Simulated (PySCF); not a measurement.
## Electronic structure of C$_{3}$H$_{9}$La in real space

The calculation's input:

```
mol = gto.M(atom='''
La    -0.00000     0.00000     0.00000
C      2.51914    -0.02716    -0.00000
H      2.92827     0.51255    -0.87998
H      2.92827     0.51255     0.87998
H      2.99763    -1.02593    -0.00000
C     -1.23605     2.19522    -0.00000
H     -1.90802     2.27968    -0.87998
H     -1.90802     2.27968     0.87998
H     -0.61033     3.10899     0.00000
C     -1.28309    -2.16806     0.00000
H     -1.02025    -2.79223    -0.87998
H     -1.02025    -2.79223     0.87998
H     -2.38730    -2.08306     0.00000''',
    basis={'La': 'def2-SVP', 'C': 'def2-SVP', 'H': 'def2-SVP'},
    ecp={'La': 'def2-SVP'},
    charge=0, spin=0)
mf = dft.RKS(mol, xc='PBE0')
mf.grids.atom_grid = (75, 302)  # f atoms: at least (60, 302), unpruned
mf = mf.density_fit()  # La def2-universal-JKFIT, C def2-universal-JKFIT, H def2-universal-JKFIT
mf.conv_tol = 1e-09; mf.max_cycle = 55
mf.kernel(dm0)
```

Launched as:

```sh
OMP_NUM_THREADS=2 python run.py
```

Core potentials replace the inner electrons of La.

These are results of PySCF, RKS PBE0, La def2-SVP with ECP46, C def2-SVP, H def2-SVP; non-relativistic Hamiltonian with scalar-relativistic core potentials where named; density fitting, not measurements.

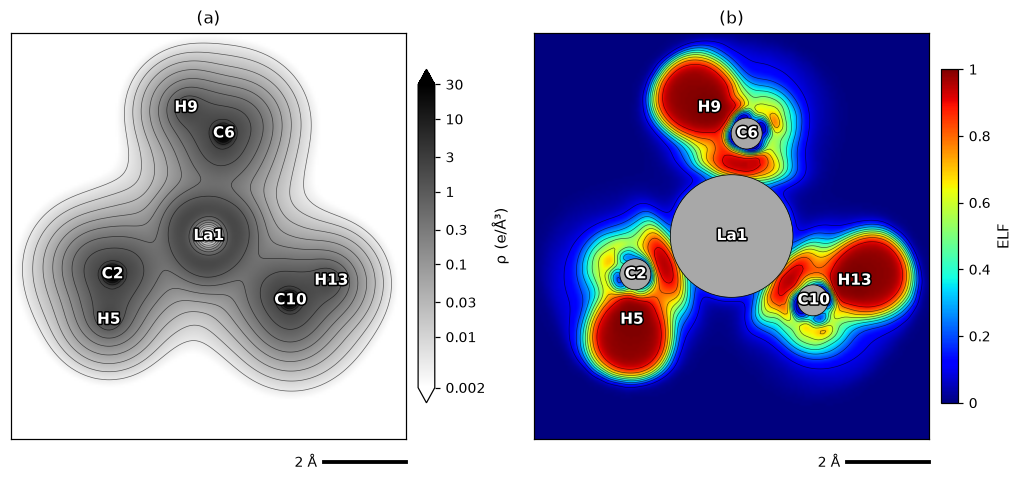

Figure 1. (a) electron density; (b) electron localisation function on the plane of atoms C2, La1 and C10. Grey discs cover the atomic cores in the ELF map.

Interpret the plot.

Answer. The section cuts through La, C and H sites.
C–La (2.52 Å): ρ is about 0.48 e/Å³ halfway; the ELF peaks at about 0.95 in the valence shell of C, 0.7 Å from its nucleus, and is about 0.40 at the midpoint.
C–H (1.11 Å): the density is about 1.8 e/Å³ at the midpoint; the ELF climbs to about 1 towards the hydrogen, as it does in any bond to H; an ordinary covalent bond to hydrogen.

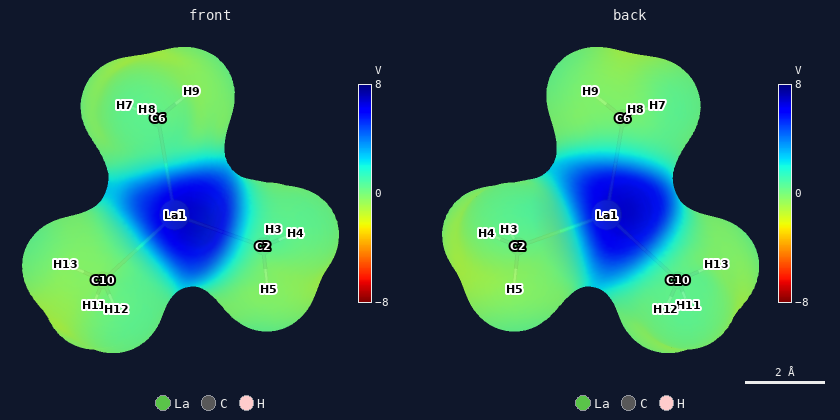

Figure 2. The electrostatic potential painted on the density surface at 0.004 e/bohr³, seen from the front and from behind; red is negative and blue positive.

Which sites attract a positive test charge, and which a negative one?

Answer. A positive charge is drawn to the negative regions and a negative charge to the positive ones. The most negative region (about −1.0 V) lies over C2, C6 and C10, the most positive (about +6.8 V) over La1.

What dipole moment does the calculation give?

Answer. Its dipole moment is zero.

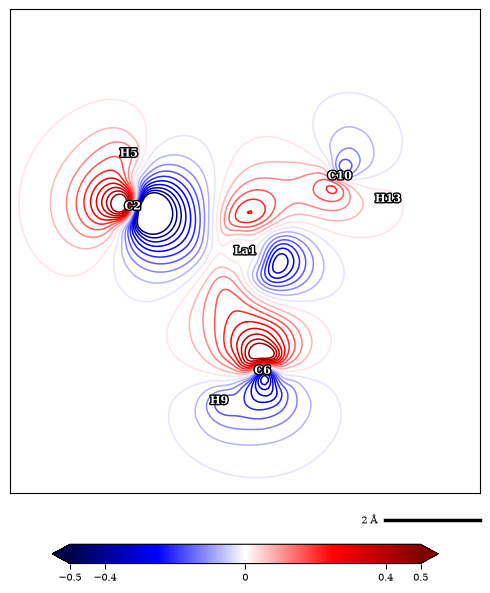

Figure 3. The HOMO on the plane of atoms La1, C6 and H9 (values in Å⁻³ᐟ²; the overall sign is arbitrary).

Where does this orbital lie, and at what energy?

Answer. By Hirshfeld shares it lies mainly on C2 (about 35 %), La1 (about 25 %) and C6 (about 20 %). It is one of a degenerate set, so its orientation is arbitrary. Its energy is −5.82 eV.

Time and hardware: the PySCF run behind this (13 atoms in its input) took 23 s on 2 threads of Intel Xeon at 2.5 GHz (Skylake/Cascade Lake). The host was shared with other jobs.
